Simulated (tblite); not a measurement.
# Saddle-point search of C$_{7}$H$_{10}$F (charge +1)

System: C$_{7}$H$_{10}$F, charge +1.
Method: GFN2-xTB saddle search (eigenvector following) and harmonic vibrations, gas phase (tblite 0.8.0).

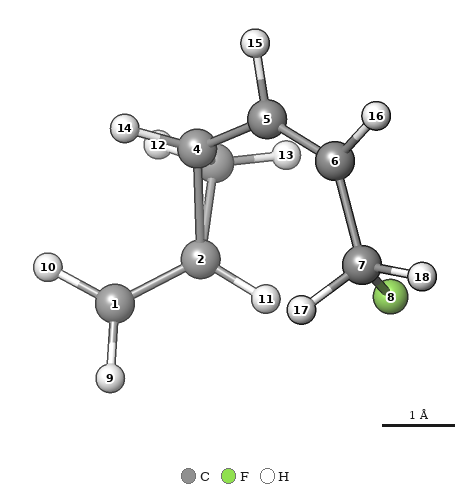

Figure 1. The starting structure (ball-and-stick view, seen at a tilt; atoms are numbered from 1 in the order of the input). Bond lengths as drawn: C–C 1.33 to 1.69 Å, C–F 1.38 Å and C–H 1.08 to 1.10 Å.

Input:
```
{"job": {"xc": "GFN2-xTB", "basis": "xTB", "kind": "saddle"}, "charge": 1, "multiplicity": 1}
C      1.826312     1.536498     0.062029
C      1.215031     0.395125    -0.337357
C      1.596535    -1.002917     0.209101
C      0.514987    -0.413461     0.965749
C     -0.889661    -0.805623     0.930215
C     -1.937331    -0.580760     0.146309
C     -2.022633     0.291126    -1.074244
F     -1.142703    -0.136382    -2.043776
H      1.746424     2.445380    -0.517395
H      2.415799     1.595679     0.966529
H      0.657477     0.378043    -1.261674
H      2.573680    -1.070566     0.668095
H      1.371266    -1.787591    -0.501183
H      0.786905     0.046582     1.913006
H     -1.065842    -1.408904     1.821929
H     -2.865742    -1.063893     0.414790
H     -1.760121     1.332183    -0.847610
H     -3.020382     0.249479    -1.514511
```

The first line tells a small driver script what to run in tblite; the rest is the geometry in Å.

Run on 1 CPU thread, shared host.

Launched with:
```bash
OMP_NUM_THREADS=1 python <driver script> task.json out
```

What the program printed:
```
step      E/eV     max force
  0    -660.31895   0.0214
  1    -660.31481   0.0631
  2    -660.31776   0.0171
  3    -660.31583   0.0330
  4    -660.31396   0.0479
  5    -660.31245   0.0446
  6    -660.31180   0.0636
  7    -660.31214   0.1266
  8    -660.31207   0.0330
  9    -660.31268   0.0458
 10    -660.31381   0.0632
 11    -660.31531   0.0371
 12    -660.31774   0.0676
 13    -660.32039   0.1119
 14    -660.32395   0.1167
 15    -660.32813   0.0966
 16    -660.33468   0.0754
 17    -660.34237   0.2029
 18    -660.33818   0.0374
 19    -660.34313   0.0681
 20    -660.34640   0.1106
 21    -660.35219   0.0659
 22    -660.35974   0.1116
 23    -660.36437   0.2363
 24    -660.36171   0.0575
 25    -660.36586   0.0445
 26    -660.37125   0.0440
 27    -660.37689   0.0910
 28    -660.37363   0.0324
 29    -660.37687   0.0391
 30    -660.37884   0.0534
 31    -660.38175   0.0354
 32    -660.38574   0.0558
 33    -660.38832   0.0911
 34    -660.39101   0.0825
 35    -660.39520   0.1064
 36    -660.39886   0.0632
 37    -660.40063   0.2061
 38    -660.40047   0.0248
 39    -660.40204   0.0596
 40    -660.40104   0.0152
 41    -660.40186   0.0133
 42    -660.40288   0.0369
 43    -660.40234   0.0091
 44    -660.40290   0.0136
 45    -660.40336   0.0177
 46    -660.40377   0.0095
 47    -660.40418   0.0214
 48    -660.40445   0.0305
 49    -660.40462   0.0258
 50    -660.40467   0.0057
 51    -660.40468   0.0014
lowest wavenumbers (cm-1): -62.6 56.7 130.8 171.5 233.4 270.1
```

Trajectory as extended XYZ (Å, eV, eV/Å), 12 frames, from step=0 to step=51:
```
18
Properties=species:S:1:pos:R:3:forces:R:3 step=0 energy=-660.31895
C     1.8263    1.5365    0.0620    0.0030   0.0010   0.0040
C     1.2150    0.3951   -0.3374    0.0010   0.0030   0.0010
C     1.5965   -1.0029    0.2091   -0.0010  -0.0020  -0.0060
C     0.5150   -0.4135    0.9657   -0.0010  -0.0010  -0.0010
C    -0.8897   -0.8056    0.9302    0.0140   0.0020   0.0140
C    -1.9373   -0.5808    0.1463   -0.0150   0.0040  -0.0080
C    -2.0226    0.2911   -1.0742   -0.0010  -0.0050  -0.0030
F    -1.1427   -0.1364   -2.0438    0.0100   0.0000   0.0020
H     1.7464    2.4454   -0.5174    0.0030   0.0040   0.0070
H     2.4158    1.5957    0.9665    0.0050  -0.0030   0.0050
H     0.6575    0.3780   -1.2617   -0.0010   0.0080   0.0000
H     2.5737   -1.0706    0.6681    0.0000  -0.0070  -0.0070
H     1.3713   -1.7876   -0.5012   -0.0050   0.0010  -0.0090
H     0.7869    0.0466    1.9130    0.0060  -0.0050   0.0030
H    -1.0658   -1.4089    1.8219   -0.0030   0.0120   0.0090
H    -2.8657   -1.0639    0.4148    0.0010   0.0050   0.0070
H    -1.7601    1.3322   -0.8476   -0.0160   0.0010  -0.0050
H    -3.0204    0.2495   -1.5145   -0.0010  -0.0170  -0.0130
18
Properties=species:S:1:pos:R:3:forces:R:3 step=4 energy=-660.31396
C     1.8334    1.5202    0.0264    0.0030   0.0000   0.0030
C     1.2436    0.3595   -0.3503    0.0010  -0.0030   0.0020
C     1.6245   -1.0152    0.2574   -0.0120   0.0090  -0.0010
C     0.5152   -0.4076    0.9573    0.0090  -0.0040  -0.0010
C    -0.8836   -0.8256    0.8972    0.0010  -0.0020   0.0120
C    -1.9410   -0.5827    0.1334    0.0050   0.0100  -0.0070
C    -2.0615    0.3346   -1.0511    0.0190   0.0010  -0.0120
F    -1.1437    0.0146   -2.0277   -0.0270   0.0110   0.0380
H     1.7625    2.4075   -0.5871    0.0030  -0.0050   0.0110
H     2.3949    1.6166    0.9460   -0.0020  -0.0030  -0.0070
H     0.7094    0.3063   -1.2878    0.0030   0.0050   0.0100
H     2.5892   -1.0556    0.7457   -0.0100  -0.0010  -0.0110
H     1.4289   -1.8274   -0.4309   -0.0040   0.0110   0.0020
H     0.7520    0.0887    1.8966    0.0020  -0.0090  -0.0130
H    -1.0423   -1.4732    1.7622    0.0000   0.0170  -0.0100
H    -2.8598   -1.0878    0.3950    0.0020   0.0070   0.0000
H    -1.8731    1.3803   -0.7726   -0.0100  -0.0380  -0.0140
H    -3.0487    0.2467   -1.5096    0.0160  -0.0060  -0.0040
18
Properties=species:S:1:pos:R:3:forces:R:3 step=9 energy=-660.31268
C     1.8445    1.4975   -0.0166    0.0020  -0.0010   0.0010
C     1.2820    0.3154   -0.3679    0.0020  -0.0020   0.0010
C     1.6524   -1.0282    0.3116   -0.0040   0.0030   0.0000
C     0.5153   -0.3999    0.9436    0.0040  -0.0010  -0.0010
C    -0.8757   -0.8460    0.8577    0.0000   0.0000   0.0020
C    -1.9453   -0.5809    0.1209    0.0040   0.0070  -0.0040
C    -2.1073    0.3816   -1.0205    0.0100   0.0120  -0.0140
F    -1.1300    0.2166   -1.9755   -0.0290   0.0130   0.0330
H     1.7847    2.3591   -0.6667    0.0020  -0.0020   0.0020
H     2.3702    1.6371    0.9185   -0.0010  -0.0020  -0.0040
H     0.7785    0.2211   -1.3190    0.0030   0.0000   0.0030
H     2.6011   -1.0387    0.8314   -0.0030  -0.0010  -0.0020
H     1.4865   -1.8709   -0.3468    0.0000   0.0020   0.0020
H     0.7126    0.1402    1.8675    0.0010  -0.0020  -0.0050
H    -1.0127   -1.5436    1.6868    0.0000   0.0050  -0.0030
H    -2.8550   -1.1059    0.3756    0.0000   0.0020   0.0000
H    -2.0377    1.4225   -0.6767   -0.0100  -0.0330  -0.0130
H    -3.0639    0.2229   -1.5239    0.0210   0.0000   0.0010
18
Properties=species:S:1:pos:R:3:forces:R:3 step=13 energy=-660.32039
C     1.8772    1.4862   -0.0040    0.0030  -0.0020   0.0000
C     1.3157    0.3092   -0.3742    0.0010  -0.0020   0.0000
C     1.6570   -1.0421    0.2976    0.0000  -0.0010  -0.0010
C     0.5275   -0.3996    0.9319    0.0010   0.0000  -0.0020
C    -0.8715   -0.8180    0.8577    0.0000   0.0020  -0.0010
C    -1.9468   -0.5652    0.1236    0.0000   0.0140  -0.0070
C    -2.1484    0.3661   -1.0336    0.0070   0.0440  -0.0400
F    -1.1000    0.3466   -1.9239   -0.0840   0.0240   0.0700
H     1.8231    2.3547   -0.6450    0.0030  -0.0010   0.0000
H     2.3938    1.6153    0.9374    0.0020  -0.0020   0.0000
H     0.8199    0.2303   -1.3301    0.0020  -0.0010  -0.0020
H     2.6017   -1.0730    0.8236    0.0000  -0.0030   0.0000
H     1.4792   -1.8795   -0.3639   -0.0010  -0.0020  -0.0010
H     0.7372    0.1309    1.8585    0.0020   0.0000   0.0000
H    -1.0169   -1.4823    1.7127    0.0000   0.0030   0.0030
H    -2.8585   -1.0695    0.4129    0.0010   0.0040   0.0000
H    -2.2463    1.4054   -0.6839   -0.0100  -0.0930  -0.0400
H    -3.0439    0.0846   -1.5974    0.0760   0.0130   0.0190
18
Properties=species:S:1:pos:R:3:forces:R:3 step=18 energy=-660.33818
C     1.9200    1.4805    0.0363    0.0040  -0.0040   0.0020
C     1.3372    0.3262   -0.3721    0.0040   0.0000   0.0000
C     1.6436   -1.0533    0.2468   -0.0030   0.0020  -0.0030
C     0.5431   -0.4025    0.9275    0.0020  -0.0010   0.0020
C    -0.8696   -0.7638    0.8841    0.0030   0.0000   0.0100
C    -1.9441   -0.5423    0.1346   -0.0050   0.0050  -0.0020
C    -2.1761    0.3156   -1.0674   -0.0090   0.0000  -0.0010
F    -1.0831    0.4360   -1.8846   -0.0060   0.0210   0.0120
H     1.8683    2.3726   -0.5714    0.0060  -0.0030   0.0060
H     2.4496    1.5680    0.9750    0.0030  -0.0050  -0.0020
H     0.8300    0.2947   -1.3242    0.0050   0.0040   0.0040
H     2.5926   -1.1321    0.7605   -0.0050  -0.0050  -0.0060
H     1.4301   -1.8650   -0.4358   -0.0030   0.0040  -0.0010
H     0.7949    0.0879    1.8658    0.0030  -0.0050  -0.0060
H    -1.0405   -1.3485    1.7915    0.0010   0.0190  -0.0060
H    -2.8634   -1.0052    0.4689    0.0030   0.0080   0.0010
H    -2.4514    1.3330   -0.7558   -0.0260  -0.0250  -0.0100
H    -2.9812   -0.1019   -1.6797    0.0230  -0.0150  -0.0010
18
Properties=species:S:1:pos:R:3:forces:R:3 step=23 energy=-660.36437
C     1.9560    1.4592    0.0382    0.0050  -0.0020  -0.0010
C     1.3640    0.3134   -0.3822   -0.0030  -0.0020   0.0000
C     1.6374   -1.0695    0.2328   -0.0010  -0.0030  -0.0020
C     0.5534   -0.3955    0.9221    0.0010   0.0030  -0.0020
C    -0.8653   -0.7251    0.8935    0.0000   0.0060  -0.0030
C    -1.9412   -0.5192    0.1398    0.0010   0.0170  -0.0080
C    -2.2056    0.3017   -1.0750    0.0000   0.0970  -0.1000
F    -1.0819    0.6783   -1.7704   -0.2010  -0.0280   0.1210
H     1.9057    2.3588   -0.5579    0.0050   0.0000  -0.0010
H     2.4894    1.5317    0.9757    0.0080  -0.0050   0.0010
H     0.8554    0.2990   -1.3332   -0.0070   0.0020  -0.0060
H     2.5839   -1.1739    0.7461    0.0000  -0.0050  -0.0010
H     1.4020   -1.8777   -0.4465   -0.0050  -0.0020  -0.0030
H     0.8259    0.0849    1.8593    0.0040   0.0010   0.0030
H    -1.0461   -1.2708    1.8223   -0.0020   0.0040   0.0090
H    -2.8624   -0.9676    0.4899   -0.0010  -0.0020   0.0040
H    -2.7250    1.2312   -0.7812    0.0680  -0.1660  -0.0790
H    -2.8456   -0.2588   -1.7731    0.1300   0.0850   0.0680
18
Properties=species:S:1:pos:R:3:forces:R:3 step=27 energy=-660.37689
C     1.9835    1.4565    0.0605    0.0040  -0.0070   0.0010
C     1.3635    0.3318   -0.3774    0.0020   0.0030   0.0000
C     1.6180   -1.0689    0.2007   -0.0040   0.0020  -0.0010
C     0.5567   -0.3926    0.9252    0.0030   0.0010   0.0020
C    -0.8670   -0.6923    0.9146    0.0000   0.0030   0.0080
C    -1.9407   -0.5086    0.1493   -0.0080   0.0080  -0.0020
C    -2.2089    0.2682   -1.0919   -0.0220   0.0270  -0.0320
F    -1.0932    0.7090   -1.7510   -0.0670   0.0040   0.0360
H     1.9389    2.3710   -0.5130    0.0060  -0.0040   0.0050
H     2.5347    1.4965    0.9898    0.0030  -0.0060  -0.0080
H     0.8397    0.3509   -1.3202    0.0030   0.0040   0.0080
H     2.5690   -1.2040    0.6989   -0.0090  -0.0040  -0.0080
H     1.3570   -1.8581   -0.4917   -0.0050   0.0060   0.0010
H     0.8563    0.0614    1.8672    0.0020  -0.0040  -0.0060
H    -1.0600   -1.1944    1.8656    0.0010   0.0150  -0.0070
H    -2.8642   -0.9417    0.5139    0.0020   0.0010   0.0020
H    -2.8021    1.1610   -0.8395    0.0250  -0.0810  -0.0330
H    -2.7812   -0.3457   -1.8010    0.0650   0.0320   0.0350
18
Properties=species:S:1:pos:R:3:forces:R:3 step=32 energy=-660.38574
C     1.9957    1.4485    0.0572    0.0030  -0.0040   0.0000
C     1.3643    0.3298   -0.3804    0.0000   0.0020   0.0000
C     1.6088   -1.0722    0.1951   -0.0030   0.0000  -0.0020
C     0.5571   -0.3870    0.9266    0.0010   0.0010   0.0010
C    -0.8677   -0.6785    0.9221   -0.0010   0.0040   0.0030
C    -1.9408   -0.5022    0.1539   -0.0020   0.0030  -0.0010
C    -2.2102    0.2640   -1.0925   -0.0070   0.0170  -0.0250
F    -1.1040    0.7959   -1.6971   -0.0470   0.0020   0.0300
H     1.9525    2.3659   -0.5115    0.0050  -0.0010   0.0020
H     2.5552    1.4797    0.9817    0.0050  -0.0050  -0.0040
H     0.8342    0.3568   -1.3193   -0.0020   0.0030   0.0020
H     2.5606   -1.2171    0.6887   -0.0040  -0.0030  -0.0040
H     1.3365   -1.8594   -0.4950   -0.0060   0.0020  -0.0010
H     0.8659    0.0629    1.8672    0.0020  -0.0010  -0.0010
H    -1.0622   -1.1703    1.8777   -0.0010   0.0080   0.0020
H    -2.8637   -0.9377    0.5175    0.0000   0.0000   0.0020
H    -2.8800    1.1050   -0.8616    0.0120  -0.0480  -0.0220
H    -2.7021   -0.3842   -1.8302    0.0420   0.0200   0.0180
18
Properties=species:S:1:pos:R:3:forces:R:3 step=37 energy=-660.40063
C     2.0289    1.4265    0.0422   -0.0010  -0.0080   0.0010
C     1.3484    0.3327   -0.3869    0.0000   0.0060   0.0000
C     1.5678   -1.0771    0.1723   -0.0030   0.0010   0.0020
C     0.5530   -0.3686    0.9374    0.0060  -0.0020  -0.0010
C    -0.8742   -0.6390    0.9552   -0.0010   0.0000   0.0000
C    -1.9421   -0.4917    0.1725   -0.0050   0.0050  -0.0100
C    -2.1945    0.2465   -1.0942   -0.0210   0.0600  -0.1080
F    -1.1475    1.0277   -1.5174   -0.1720  -0.1020   0.0500
H     1.9910    2.3539   -0.5103    0.0010  -0.0020   0.0000
H     2.6258    1.4243    0.9438   -0.0060  -0.0020  -0.0100
H     0.7883    0.3891   -1.3070    0.0020   0.0010   0.0060
H     2.5269   -1.2541    0.6406   -0.0070   0.0000  -0.0030
H     1.2534   -1.8541   -0.5116    0.0010   0.0050   0.0050
H     0.8950    0.0667    1.8729   -0.0010  -0.0020  -0.0050
H    -1.0735   -1.0985    1.9255    0.0010   0.0030  -0.0050
H    -2.8627   -0.9377    0.5288    0.0010   0.0000   0.0050
H    -3.0579    0.9182   -0.9570    0.1490  -0.0990  -0.0470
H    -2.4261   -0.4645   -1.9069    0.0570   0.1370   0.1200
18
Properties=species:S:1:pos:R:3:forces:R:3 step=41 energy=-660.40186
C     2.0323    1.4286    0.0497    0.0000  -0.0020   0.0000
C     1.3497    0.3385   -0.3845    0.0000   0.0010   0.0000
C     1.5670   -1.0748    0.1670   -0.0020   0.0010  -0.0010
C     0.5532   -0.3699    0.9362    0.0010   0.0000   0.0000
C    -0.8744   -0.6365    0.9556    0.0000   0.0010   0.0020
C    -1.9432   -0.4912    0.1733   -0.0010   0.0010   0.0000
C    -2.1969    0.2395   -1.0974   -0.0010   0.0010  -0.0030
F    -1.1494    0.9996   -1.5395   -0.0070   0.0030   0.0070
H     1.9976    2.3583   -0.4991    0.0010  -0.0010   0.0010
H     2.6280    1.4214    0.9517    0.0010  -0.0020  -0.0030
H     0.7902    0.4005   -1.3044   -0.0010   0.0010   0.0020
H     2.5257   -1.2552    0.6346   -0.0020  -0.0010  -0.0030
H     1.2523   -1.8475   -0.5213   -0.0020   0.0010   0.0000
H     0.8969    0.0604    1.8733    0.0010  -0.0010  -0.0010
H    -1.0749   -1.0901    1.9282    0.0000   0.0030   0.0000
H    -2.8641   -0.9326    0.5346    0.0000   0.0000   0.0010
H    -3.0450    0.9220   -0.9605    0.0030  -0.0110  -0.0050
H    -2.4452   -0.4711   -1.8977    0.0120   0.0040   0.0040
18
Properties=species:S:1:pos:R:3:forces:R:3 step=46 energy=-660.40377
C     2.0388    1.4236    0.0474    0.0000  -0.0010   0.0000
C     1.3421    0.3419   -0.3856   -0.0010   0.0000   0.0000
C     1.5528   -1.0753    0.1565   -0.0010   0.0000   0.0000
C     0.5516   -0.3667    0.9396    0.0000   0.0000   0.0000
C    -0.8768   -0.6248    0.9676    0.0000   0.0010   0.0010
C    -1.9438   -0.4882    0.1806    0.0000   0.0000   0.0000
C    -2.1873    0.2314   -1.0988    0.0000   0.0020  -0.0050
F    -1.1643    1.0494   -1.4941   -0.0080  -0.0010   0.0050
H     2.0051    2.3571   -0.4947    0.0000   0.0000   0.0000
H     2.6454    1.4050    0.9420    0.0010  -0.0010  -0.0010
H     0.7732    0.4148   -1.2987   -0.0010   0.0010   0.0000
H     2.5141   -1.2664    0.6143   -0.0010  -0.0010  -0.0010
H     1.2248   -1.8426   -0.5317   -0.0010   0.0000   0.0000
H     0.9070    0.0563    1.8754    0.0000   0.0000   0.0000
H    -1.0796   -1.0652    1.9455    0.0000   0.0010   0.0010
H    -2.8651   -0.9282    0.5422    0.0000   0.0000   0.0010
H    -3.0757    0.8663   -0.9969    0.0050  -0.0070  -0.0040
H    -2.3623   -0.4883   -1.9107    0.0070   0.0050   0.0040
18
Properties=species:S:1:pos:R:3:forces:R:3 step=51 energy=-660.40468
C     2.0432    1.4169    0.0430    0.0000   0.0000   0.0000
C     1.3292    0.3455   -0.3877    0.0000   0.0000   0.0000
C     1.5327   -1.0767    0.1414    0.0000   0.0000   0.0000
C     0.5492   -0.3642    0.9443    0.0000   0.0000   0.0000
C    -0.8802   -0.6103    0.9850    0.0000   0.0000   0.0000
C    -1.9446   -0.4840    0.1919    0.0000   0.0000   0.0000
C    -2.1696    0.2211   -1.1001    0.0000   0.0000  -0.0010
F    -1.1866    1.1148   -1.4292   -0.0010  -0.0010   0.0000
H     2.0094    2.3555   -0.4903    0.0000   0.0000   0.0000
H     2.6644    1.3843    0.9270    0.0000   0.0000   0.0000
H     0.7472    0.4324   -1.2913    0.0000   0.0000   0.0000
H     2.4980   -1.2812    0.5846    0.0000   0.0000   0.0000
H     1.1869   -1.8367   -0.5462    0.0000   0.0000   0.0000
H     0.9210    0.0490    1.8778    0.0000   0.0000   0.0000
H    -1.0863   -1.0320    1.9701    0.0000   0.0000   0.0000
H    -2.8675   -0.9195    0.5543    0.0000   0.0000   0.0000
H    -3.1056    0.7888   -1.0513    0.0010  -0.0010   0.0000
H    -2.2409   -0.5038   -1.9233    0.0000   0.0010   0.0010
```

Summary:

```tsv
quantity	value
outcome	converged
total energy	−660.4047 eV
point group	C1
wall time	13 s
peak memory	0.2 GiB
```

Hardware used: one thread of AMD EPYC 7B13. The machine was shared with other jobs.
